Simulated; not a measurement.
**Tetragonal CuI monolayer in a perpendicular field**

What dipole does a perpendicular field induce in the tetragonal CuI monolayer, and does the gap follow? A positive field points along +c.

Method: plane-wave DFT, PBE-D3(BJ), built-in PAW (set soft_1); PAW set soft_1.

## (1) Set-up

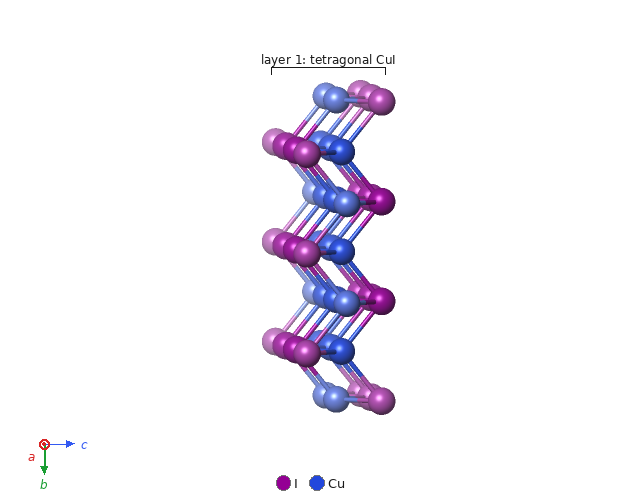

The starting structure, seen from the side, with the c axis across the page (iodine purple, copper blue). 2×2×1 cells are drawn. Some periodic images of atoms are drawn too.

The cell holds 4 atoms: 2 I and 2 Cu. Its edges and angles: a = 4.200 Å, b = 4.200 Å, c = 37.775 Å, α = 90.0°, β = 90.0°, γ = 90.0°. Vacuum lies along c.

Coordinates:

```cif
data_structure
_symmetry_space_group_name_H-M 'P 1'
_symmetry_Int_Tables_number 1
_cell_length_a 4.2000
_cell_length_b 4.2000
_cell_length_c 37.7750
_cell_angle_alpha 90.000
_cell_angle_beta 90.000
_cell_angle_gamma 90.000
_cell_volume 666.35
loop_
_atom_site_label
_atom_site_type_symbol
_atom_site_fract_x
_atom_site_fract_y
_atom_site_fract_z
_atom_site_occupancy
I1 I 0.50000 0.00000 0.45533 1
Cu2 Cu 0.00000 0.00000 0.50000 1
Cu3 Cu 0.50000 0.50000 0.50000 1
I4 I 0.00000 0.50000 0.54467 1
```

## (2) Relaxing the slab

The starting cell is a guess, so the in-plane lattice and the atoms are relaxed first, with the slab cut off from its images along the normal.

Contents of input.yaml:

```yaml
crystal:
  lattice:
    - [4.2, 0.0, 0.0]
    - [0.0, 4.2, 0.0]
    - [0.0, 0.0, 37.7749879983]
  atoms:
    - { symbol: I, position: [0.5, 0.0, 0.4553277423] }
    - { symbol: Cu, position: [0.0, 0.0, 0.5] }
    - { symbol: Cu, position: [0.5, 0.5, 0.5] }
    - { symbol: I, position: [0.0, 0.5, 0.5446722577] }
  periodic: [true, true, false]
kpoints:
  mp_grid: { grid: [8, 8, 1] }
hamiltonian:
  xc: pbe
  dispersion: d3bj
  pseudopotentials: { kind: paw, paw: { folder: soft_1 } }
scf:
  occupations: { method: fermi_dirac, width: 0.05 }
  convergence: { dr2_threshold: 1.0e-09 }
relax:
  f_tol: 0.004
  max_steps: 90
  cell: {}
output:
  write_potential: true
  write_density: true
  volumetric_format: npy
```

The run is started by

```console
> dft run input.yaml --threads 2 --pin off --max-ram 3072MiB --backend cpu --events-out ev --progress --plain --runs-dir out
```

Numbers of over 12 decimals in the logs are rounded to 6 here.

Output:

```text
Warning: relax.cell: scf.convergence.dr2_threshold = 1e-9 eV is looser than the 2.23600715768e-10 eV advised for a relaxation that steers and ends on the stress (1e-10 eV for each atom of the cell: 4, times the square of relax.cell.stress_2d_tol = 0.05 N/m over 13.4 Å (the atoms' height at the walk's start and 5 Å past either face), 3.738e-2 GPa, over a crystal's default 0.05). What an SCF threshold leaves in a stress goes as its square root, and in the free energy as the threshold itself, and one threshold admits the most on a small cell: [figures from the program's tests cut] Set scf.convergence.dr2_threshold to 2.23600715768e-10 eV or tighter. [rest of the remark cut]
Engine: dft, aarch64-unknown-linux-gnu
Pseudopotentials: kind: paw
Pseudopotential: I, paw, valence charge 17, recommended cutoff 420 eV (normal), soft_1/I.paw
Pseudopotential: Cu, paw, valence charge 19, recommended cutoff 420 eV (normal), soft_1/Cu.paw
Functional definition: PBE
  parameter kappa = 0.804
  parameter beta = 0.066725
  exchange = pbe_x(kappa = kappa, mu = beta*pi^2/3)
  correlation = pbe_c(beta = beta)
Crystal: 4 atoms, lattice volume = 666.351 Å³
Basis set: ecut = 420 eV, 12891 PW (Γ), exchange–correlation on 60×60×512 points (8 copies of the dense FFT grid, shifted against one another)
Bands: 44, of which v1, the nominal top of the filled ones, is band 36 counted from 1 (35 counted from 0)
Symmetry: 16 space group operations
Space group: P4/nmm (ITA 129), of the structure as read, at distance tolerance 8.7e-5 Å
k-points: 15 of 64
Non-local potential: I, projectors of the file, l = 0: 2, l = 1: 2, l = 2: 2, l = 3: 1
Non-local potential: Cu, projectors of the file, l = 0: 3, l = 1: 2, l = 2: 3, l = 3: 1
PAW form: soft (Blöchl's): semilocal exchange-correlation on the pseudo side does not see the compensation charge
PAW one-centre angular grid: I, 590 points (default); XC on 64 Gauss nodes
PAW one-centre angular grid: Cu, 590 points (default); XC on 64 Gauss nodes
Initial density: superposition of atomic densities (neutral atoms: chi_scale 0, normalization atom)
Initial wavefunctions: pseudopotential atomic-orbital guess
Functional: x = pbe(κ = 0.804, μ = 0.219515), c = pbe(β = 0.066725)
SCF iter   1: F=—  HF=-28278.448943 eV  |F-HF|=—  |Δ(HF+E_count)|=         —  Δρ=2.70e-2  dr2=3.35e0  ethr=3.10e-3  ⟨swp⟩=19.4  Hψ=4693  notcnv=0  defer=2
preconditioner: auto → Resta (q_TF=auto, 1.883 Å⁻¹)  ε∞=2.2  [insulator: Δε(μ)=1.380 eV  Ē_g=7.941 eV  σ=0.050 eV  W_gap=1.00  n_scr=74 (ndim 8)  ℏωp=8.6 eV  f_vac=0.814  D(μ)=0.00/eV (n_scr^D=0)  ε∞_Penn≈2.2  vacuum switching on, ρ_ref=4.6e-3 e/Å³]
SCF iter   2: F=—  HF=-28278.782784 eV  |F-HF|=—  |Δ(HF+E_count)|=   3.34e-1  Δρ=2.68e-2  dr2=2.88e0  ethr=3.10e-3  ⟨swp⟩=3.8  Hψ=1610  notcnv=0  defer=48
SCF iter   3: F=—  HF=-28277.937960 eV  |F-HF|=—  |Δ(HF+E_count)|=   8.45e-1  Δρ=3.72e-3  dr2=8.55e-2  ethr=3.10e-3  ⟨swp⟩=3.7  Hψ=1593  notcnv=0  defer=35
SCF iter   4: F=—  HF=-28277.917727 eV  |F-HF|=—  |Δ(HF+E_count)|=   2.02e-2  Δρ=1.23e-3  dr2=9.73e-3  ethr=1.19e-4  ⟨swp⟩=3.2  Hψ=1187  notcnv=0  defer=54
SCF iter   5: F=—  HF=-28277.918379 eV  |F-HF|=—  |Δ(HF+E_count)|=   6.52e-4  Δρ=7.19e-4  dr2=3.50e-3  ethr=1.35e-5  ⟨swp⟩=3.0  Hψ=1104  notcnv=0  defer=54
SCF iter   6: F=—  HF=-28277.918313 eV  |F-HF|=—  |Δ(HF+E_count)|=   6.58e-5  Δρ=5.91e-4  dr2=1.93e-3  ethr=4.85e-6  ⟨swp⟩=1.4  Hψ=669  notcnv=0  defer=54
SCF iter   7: F=—  HF=-28277.918056 eV  |F-HF|=—  |Δ(HF+E_count)|=   2.57e-4  Δρ=1.10e-4  dr2=5.51e-5  ethr=2.68e-6  ⟨swp⟩=2.1  Hψ=795  notcnv=0  defer=54
SCF iter   8: F=—  HF=-28277.918082 eV  |F-HF|=—  |Δ(HF+E_count)|=   2.56e-5  Δρ=1.48e-5  dr2=3.64e-6  ethr=7.65e-8  ⟨swp⟩=3.3  Hψ=1267  notcnv=0  defer=54
SCF iter   9: F=—  HF=-28277.918114 eV  |F-HF|=—  |Δ(HF+E_count)|=   3.25e-5  Δρ=1.17e-5  dr2=5.19e-7  ethr=5.05e-9  ⟨swp⟩=2.9  Hψ=1190  notcnv=0  defer=54
SCF iter  10: F=—  HF=-28277.918114 eV  |F-HF|=—  |Δ(HF+E_count)|=   5.09e-8  Δρ=4.86e-7  dr2=7.07e-9  ethr=7.20e-10  ⟨swp⟩=2.7  Hψ=924  notcnv=0  defer=54
SCF iter  11: F=-28277.918114 eV  HF=-28277.918114 eV  |F-HF|=2.55e-10  |Δ(HF+E_count)|=   3.57e-9  Δρ=1.50e-7  dr2=1.71e-10  ethr=1.39e-12  ⟨swp⟩=12.3  Hψ=4828  notcnv=0
SCF 1 converged in 11 iterations: F = -28277.918114 eV  dr2 = 1.71e-10
  greatest PAW one-centre occupation: 1.000 electrons in one spin orbital (limit 2), on the Cu atom at site 2 (counted from 0), in its partial waves of l = 0
relax step   1: F+E_penalty+E_count = -28277.91811430 eV  Δ(F+E_penalty+E_count) = +0.000e0 eV  max|allowed force component| = 2.935e-1 eV/Å  Δτ_max = 0.0000 Å  P = -1.875 N/m  Ω = 666.351 Å³  fix = [c, alpha, beta]  reactions: c +0.000 N/m  (11 SCF iters, accepted)
Crystal: 4 atoms, lattice volume = 645.457 Å³
Basis set: ecut = 420 eV, 12559 PW (Γ), exchange–correlation on 60×60×512 points (8 copies of the dense FFT grid, shifted against one another)
Initial density: handed on by an earlier stage of this run
Initial wavefunctions: those handed on with the density
iter 1 solved again at ethr=2.93e-5 eV; its pass at ethr=3.10e-3 eV (dr2=2.11e-2 eV) is discarded
SCF iter   1: F=—  HF=-28277.972513 eV  |F-HF|=—  |Δ(HF+E_count)|=         —  Δρ=2.39e-3  dr2=2.25e-2  ethr=2.93e-5  ⟨swp⟩=3.3  Hψ=3737  notcnv=0  defer=1
preconditioner: auto → Resta (q_TF=auto, 1.893 Å⁻¹)  ε∞=2.1  [insulator: Δε(μ)=2.109 eV  Ē_g=8.456 eV  σ=0.050 eV  W_gap=1.00  n_scr=74 (ndim 8)  ℏωp=8.8 eV  f_vac=0.819  D(μ)=0.00/eV (n_scr^D=0)  ε∞_Penn≈2.1  vacuum switching on, ρ_ref=5.2e-3 e/Å³]
SCF iter   2: F=—  HF=-28277.973863 eV  |F-HF|=—  |Δ(HF+E_count)|=   1.35e-3  Δρ=2.43e-3  dr2=2.32e-2  ethr=2.93e-5  ⟨swp⟩=2.6  Hψ=1357  notcnv=0  defer=1
SCF iter   3: F=—  HF=-28277.968208 eV  |F-HF|=—  |Δ(HF+E_count)|=   5.66e-3  Δρ=4.39e-4  dr2=7.89e-4  ethr=2.93e-5  ⟨swp⟩=3.1  Hψ=1352  notcnv=0  defer=6
SCF iter   4: F=—  HF=-28277.968114 eV  |F-HF|=—  |Δ(HF+E_count)|=   9.40e-5  Δρ=1.36e-4  dr2=5.89e-5  ethr=1.10e-6  ⟨swp⟩=2.8  Hψ=1060  notcnv=0  defer=7
SCF iter   5: F=—  HF=-28277.968148 eV  |F-HF|=—  |Δ(HF+E_count)|=   3.44e-5  Δρ=3.39e-5  dr2=4.76e-6  ethr=8.18e-8  ⟨swp⟩=3.1  Hψ=1051  notcnv=0  defer=7
SCF iter   6: F=—  HF=-28277.968180 eV  |F-HF|=—  |Δ(HF+E_count)|=   3.16e-5  Δρ=6.41e-6  dr2=3.17e-7  ethr=6.61e-9  ⟨swp⟩=2.8  Hψ=1120  notcnv=0  defer=7
SCF iter   7: F=—  HF=-28277.968180 eV  |F-HF|=—  |Δ(HF+E_count)|=   3.81e-8  Δρ=2.57e-6  dr2=2.74e-8  ethr=4.41e-10  ⟨swp⟩=3.5  Hψ=1444  notcnv=0  defer=7
[...]
SCF iter   5: F=—  HF=-28277.999983 eV  |F-HF|=—  |Δ(HF+E_count)|=   2.24e-5  Δρ=5.57e-5  dr2=2.10e-5  ethr=1.43e-7  ⟨swp⟩=2.9  Hψ=1268  notcnv=0  defer=6
SCF iter   6: F=—  HF=-28277.999992 eV  |F-HF|=—  |Δ(HF+E_count)|=   9.48e-6  Δρ=3.38e-5  dr2=3.40e-6  ethr=2.91e-8  ⟨swp⟩=3.1  Hψ=1115  notcnv=0  defer=6
SCF iter   7: F=—  HF=-28278.000019 eV  |F-HF|=—  |Δ(HF+E_count)|=   2.62e-5  Δρ=3.29e-6  dr2=3.96e-8  ethr=4.72e-9  ⟨swp⟩=2.7  Hψ=1247  notcnv=0  defer=6
SCF iter   8: F=—  HF=-28278.000019 eV  |F-HF|=—  |Δ(HF+E_count)|=   3.43e-8  Δρ=1.20e-6  dr2=4.91e-9  ethr=5.50e-11  ⟨swp⟩=4.0  Hψ=1612  notcnv=0  defer=6
SCF iter   9: F=-28278.000019 eV  HF=-28278.000019 eV  |F-HF|=1.10e-9  |Δ(HF+E_count)|=   7.58e-9  Δρ=4.27e-7  dr2=6.26e-10  ethr=1.39e-12  ⟨swp⟩=11.4  Hψ=4564  notcnv=0
SCF 3 converged in 9 iterations: F = -28278.000019 eV  dr2 = 6.26e-10
relax step   3: F+E_penalty+E_count = -28278.00001871 eV  Δ(F+E_penalty+E_count) = -3.184e-2 eV  max|allowed force component| = 1.337e-1 eV/Å  Δτ_max = 0.0449 Å  P = -0.225 N/m  Ω = 622.753 Å³  energy of the carried Pulay correction = +3.012e-3 eV  fix = [c, alpha, beta]  reactions: c +0.000 N/m  (9 SCF iters, accepted)
[...]
relax step   4: F+E_penalty+E_count = -28278.01118817 eV  Δ(F+E_penalty+E_count) = -1.117e-2 eV  max|allowed force component| = 9.897e-3 eV/Å  Δτ_max = 0.0423 Å  P = -0.082 N/m  Ω = 607.603 Å³  energy of the carried Pulay correction = +4.143e-3 eV  fix = [c, alpha, beta]  reactions: c +0.000 N/m  (9 SCF iters, accepted)
[...]
relax step   5: F+E_penalty+E_count = -28278.01180714 eV  Δ(F+E_penalty+E_count) = -6.190e-4 eV  max|allowed force component| = 1.715e-3 eV/Å  Δτ_max = 0.0078 Å  P = +0.015 N/m  Ω = 603.624 Å³  energy of the carried Pulay correction = +4.448e-3 eV  fix = [c, alpha, beta]  reactions: c +0.000 N/m  (8 SCF iters, accepted)
Basis set: ecut = 420 eV, 11791 PW (Γ), exchange–correlation on 54×54×512 points (8 copies of the dense FFT grid, shifted against one another)
Initial wavefunctions: pseudopotential atomic-orbital guess (no wavefunctions were taken with the density)
iter 1 solved again at ethr=1.22e-6 eV; its pass at ethr=3.10e-3 eV (dr2=8.80e-4 eV) is discarded
SCF iter   1: F=—  HF=-28278.007230 eV  |F-HF|=—  |Δ(HF+E_count)|=         —  Δρ=9.17e-5  dr2=1.63e-5  ethr=1.22e-6  ⟨swp⟩=5.3  Hψ=7006  notcnv=0
preconditioner: auto → Resta (q_TF=auto, 1.914 Å⁻¹)  ε∞=2.1  [insulator: Δε(μ)=2.110 eV  Ē_g=8.539 eV  σ=0.050 eV  W_gap=1.00  n_scr=74 (ndim 8)  ℏωp=9.1 eV  f_vac=0.814  D(μ)=0.00/eV (n_scr^D=0)  ε∞_Penn≈2.1  vacuum switching on, ρ_ref=5.3e-3 e/Å³]
SCF iter   2: F=—  HF=-28278.007251 eV  |F-HF|=—  |Δ(HF+E_count)|=   2.07e-5  Δρ=2.49e-4  dr2=2.05e-4  ethr=2.26e-8  ⟨swp⟩=3.3  Hψ=1475  notcnv=0
SCF iter   3: F=—  HF=-28278.007312 eV  |F-HF|=—  |Δ(HF+E_count)|=   6.12e-5  Δρ=2.63e-4  dr2=2.83e-4  ethr=2.26e-8  ⟨swp⟩=3.9  Hψ=1501  notcnv=0
SCF iter   4: F=—  HF=-28278.007236 eV  |F-HF|=—  |Δ(HF+E_count)|=   7.63e-5  Δρ=5.18e-6  dr2=1.56e-7  ethr=2.26e-8  ⟨swp⟩=3.3  Hψ=1460  notcnv=0
SCF iter   5: F=—  HF=-28278.007389 eV  |F-HF|=—  |Δ(HF+E_count)|=   1.53e-4  Δρ=3.19e-6  dr2=1.98e-8  ethr=2.17e-10  ⟨swp⟩=3.4  Hψ=1359  notcnv=0
SCF iter   6: F=-28278.007389 eV  HF=-28278.007389 eV  |F-HF|=3.49e-10  |Δ(HF+E_count)|=   6.49e-8  Δρ=5.26e-7  dr2=5.00e-10  ethr=1.39e-12  ⟨swp⟩=19.1  Hψ=6189  notcnv=0
the search or the solves at the SCF's close seem to have found levels that the self-consistency loop had missed (the run counts 1). By its estimate they hold under 1e-12 electrons; where the run keeps them, the occupations were computed again with them
SCF 6 converged in 6 iterations: F = -28278.007389 eV  dr2 = 5.00e-10
relax step   6: F+E_penalty+E_count = -28278.00738909 eV  Δ(F+E_penalty+E_count) = +4.418e-3 eV  max|allowed force component| = 2.194e-3 eV/Å  Δτ_max = 0.0000 Å  P = +0.009 N/m  Ω = 603.624 Å³  fix = [c, alpha, beta]  reactions: c +0.000 N/m  stress off target by 8.84e-3 N/m on what of the cell is left free  SCF on the basis re-selected at this cell (its energy is not comparable with the rows above)  (6 SCF iters)
basis re-selected at this cell: Δ(F+E_penalty+E_count) = +4.418e-3 eV, ΔP = -0.006 N/m vs the last step (what re-selecting the basis moved, of the pressure what is left beyond the Pulay correction that the steps carried, after the strain that the cell walked since its last selection, with what the two solves' SCF thresholds leave and, on support functions, any second-order correction that the steps lacked; it is no measure of the basis error at this ecutwfc). The dense FFT grid was sized anew with the basis: this SCF ran on 27×27×256 points, the steps before it on 30×30×256, so part of this shift can come from that change (see relax.cell in the input reference). [rest of the remark cut]
WARN: The output density's exchange-correlation potential varies sharply where the density is thin. Do not read a vacuum level from v_tot or v_xc, or from such a field of the output density. On a cell that repeats whose density bears no net charge and no dipole along the vacuum's axis use v_es (v_loc + v_h of the components); under efield.dipole_correction with no amplitude use v_es + v_field, which holds any externa [...]
SCF converged after 6 iterations
Free energy (F): -28278.007389 eV
Harris-Foulkes:  -28278.007389 eV  (|F-HF|=3.49e-10)
Internal energy: -28278.007389 eV  (E = F + TS)
E sigma→0 (E₀):  -28278.007389 eV
Fermi energy:    -3.573168 eV
--- Per-component energies (eV) ---
  E_band       = -2647.479480
  E_kinetic    = 839.440811
  E_local      = -249512.774657  (includes V_loc(G=0)·N_el)
  E_nonlocal   = 2032.718628
  E_hartree    = 123276.976122
  E_xc         = -350.705232
  E_vxc        = -396.154749  (∫ρ·V_xc dr)
  E_paw        = -13211.542488  (= ΣΔE_a)
  E_vpaw       = -2164.658353  (= ΣTr[D̂ρ^β])
  E_aug_tail   = -0.002947  (compensation charges beyond the density's cutoff)
  E_ewald      = 108648.974758
  E_disp       = -1.092385  (pairwise vdW)
  E_smearing   = -0.000000  (= −TS)
  E_closure    = 0.000000  (closes the sum)
  Σ components = -28278.007389   (vs F -28278.007389, Δ=0.00e0)
--- Forces (eV/Å), atoms counted from 1 ---
  atom   1  I      0.00000000     0.00000000    -0.00219402
  atom   2  Cu     0.00000000     0.00000000     0.00000000
  atom   3  Cu     0.00000000     0.00000000    -0.00000000
  atom   4  I      0.00000000     0.00000000     0.00219402
  max |Σ_I F_I| component: 8.33e-17 eV/Å
--- 2D stress c σ (N/m, compression-positive) ---
        0.008838       0.000000       0.000000
        0.000000       0.008838       0.000000
        0.000000       0.000000       0.000000
  P = ½ c Tr σ = 0.0088 N/m
--- Band table (eV; the first three rows and the last of 15) ---
  k-point 0: bands = [... 32 lower, -5.8662, -5.6661, -4.6786, -4.6786, -2.5701, -1.0680 (-1.0680°), -1.0340 (-1.0340°), -0.3139 (-0.3150°), ... 4 higher]
  k-point 1: bands = [... 32 lower, -5.6979, -5.5732, -4.9959, -4.6853, -2.2457, -1.1408 (-1.1408°), -0.4173 (-0.4174°), -0.3305 (-0.3308°), ... 4 higher]
  k-point 2: bands = [... 32 lower, -5.5676, -5.3927, -5.3826, -4.7166, -1.7742, -1.6235, -0.3093 (-0.3093°), 0.2371 (0.2363°), ... 4 higher]
  k-point 14: bands = [... 32 lower, -6.2146, -6.2146, -5.5408, -5.5408, -1.3754, -1.3754, -1.2720, -1.2720, ... 4 higher]
  ° read free of the cell's end (the report's vacuum.weakly_bound_levels)
--- Relaxed structure (5 steps of the walk, 5 accepted, 1 SCFs on fresh bases) ---
  F+E_penalty+E_count = -28278.00738909 eV   max|allowed force component| = 2.194e-3 eV/Å   (the final SCF, on the basis selected at the relaxed cell)
  cell:  # Å, volume = 603.6236 Å³
    - [3.997431, 0, 0.0]
    - [0, 3.997431, 0.0]
    - [0.0, 0.0, 37.7749879983]
  atoms:
    - { symbol: I, position: [0.5, 0.0, 0.453835] }
    - { symbol: Cu, position: [0, 0, 0.5] }
    - { symbol: Cu, position: [0.5, 0.5, 0.5] }
    - { symbol: I, position: [0, 0.5, 0.546165] }
```

The job ended after 71 s (2 threads of Arm Neoverse V2, shared host; peak memory 0.95 GiB; 2.3 min of CPU time).

The steps of the relaxation:

```csv
step,energy less that of the first step (eV),largest force component (eV/Å),volume (Å³)
1,0.0000,0.2935,666.35
2,-0.0501,0.1859,645.46
3,-0.0819,0.1337,622.75
4,-0.0931,0.0099,607.60
5,-0.0937,0.0017,603.62
6*,-0.0893,0.0022,603.62
```

Relaxation steps marked * repeat the geometry before them on a plane-wave basis chosen anew for their cell, so energy and pressure can jump there.

Forces are held to the 16 operations that the run works with; a distortion that breaks them can't arise in this run.

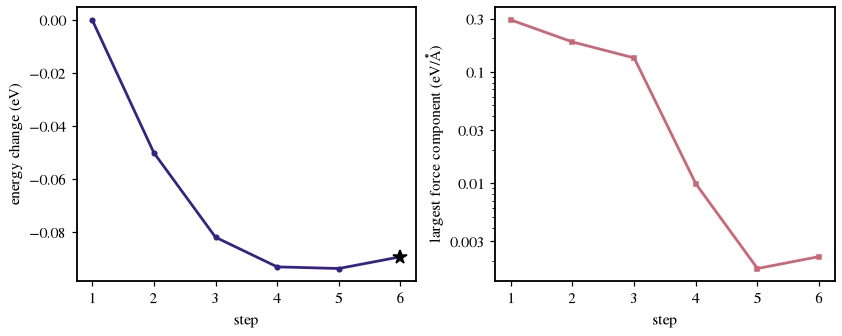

Energy and largest force along the relaxation. Stars mark steps on a basis chosen anew.

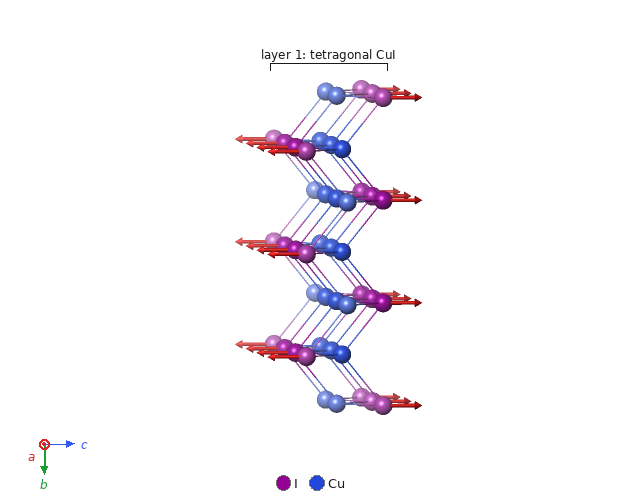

Displacements in the relaxation, exaggerated, measured against the changing cell; the longest in the cell stands for 0.06 Å. 2×2×1 cells are drawn. Some periodic images of atoms are drawn too.

| cell as run | before | after | change |
| --- | --- | --- | --- |
| a (Å) | 4.200 | 3.997 | -4.8 % |
| b (Å) | 4.200 | 3.997 | -4.8 % |

The atoms that moved most (Å, along periodic axes as changes of fractional coordinates times the final cell, across vacuum about the mean position):

```
atom     dx     dy      dz  length
  I1  0.000  0.000  -0.056   0.056
  I4  0.000  0.000   0.056   0.056
```

Final coordinates:

```cif
data_structure
_symmetry_space_group_name_H-M 'P 1'
_symmetry_Int_Tables_number 1
_cell_length_a 3.9974
_cell_length_b 3.9974
_cell_length_c 37.7750
_cell_angle_alpha 90.000
_cell_angle_beta 90.000
_cell_angle_gamma 90.000
_cell_volume 603.62
loop_
_atom_site_label
_atom_site_type_symbol
_atom_site_fract_x
_atom_site_fract_y
_atom_site_fract_z
_atom_site_occupancy
I1 I 0.50000 0.00000 0.45383 1
Cu2 Cu 0.00000 0.00000 0.50000 1
Cu3 Cu 0.50000 0.50000 0.50000 1
I4 I 0.00000 0.50000 0.54617 1
```

Numbers from this step:

```
gap on the k-mesh : 2.108 eV
```

The lattice constant a goes from 4.200 to 3.997 Å.

[end of part 1 of 2]

[Logs are printed without paths, hosts, clocks, repeated set-up lines and the standing remarks that a program may print on its own settings, such as how far it seeks lower states.]

[Hosts, paths, dates, database ids (printed as entryN), source tags and the programs' standing remarks are cut or masked in the printed files.]

[Maps of the electrostatic potential energy from the program leave out the sawtooth potential of an applied field or a dipole correction, so their vacuum need not be flat; planar profiles and work functions include it.]
